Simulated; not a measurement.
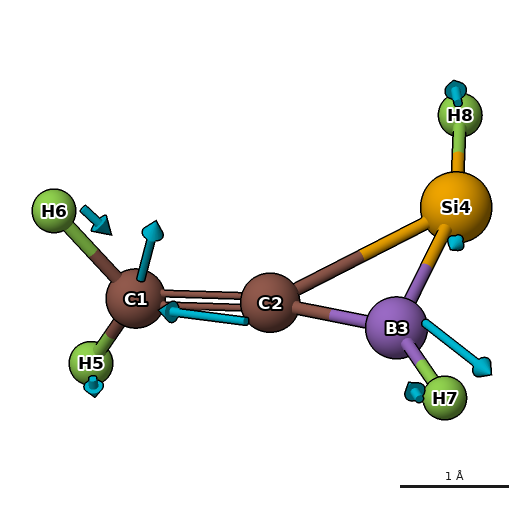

Arrows show the forces on the atoms, 0.2 Å of arrow for 1 eV/Å; forces under a tenth of the largest aren't drawn. State: charge +1, singlet. Level of theory: revPBE-D4/def2-TZVPP.

Along which bond is the force strongest?

Answer. C2–B3, now 1.373 Å: the forces push its atoms apart, so a first step downhill lengthens it.

List the force components in the frame of the picture (x right, y up, z towards the viewer), in eV/Å.

| atom | Fx | Fy | Fz |
| --- | --- | --- | --- |
| C1 | 0.73 | 2.76 | 2.62 |
| C2 | −4.15 | 0.53 | −3.42 |
| B3 | 3.13 | −2.44 | 4.33 |
| Si4 | −0.45 | −0.58 | 0.79 |
| H5 | 0.11 | −0.94 | −0.87 |
| H6 | 1.38 | −1.29 | −0.60 |
| H7 | −0.54 | 0.82 | −1.24 |
| H8 | −0.20 | 1.12 | −1.62 |

The revPBE-D4/def2-TZVPP run behind this (8 atoms in its input) needed 1.4 s of wall time on 4 threads (processor not recorded). The program was a development build.
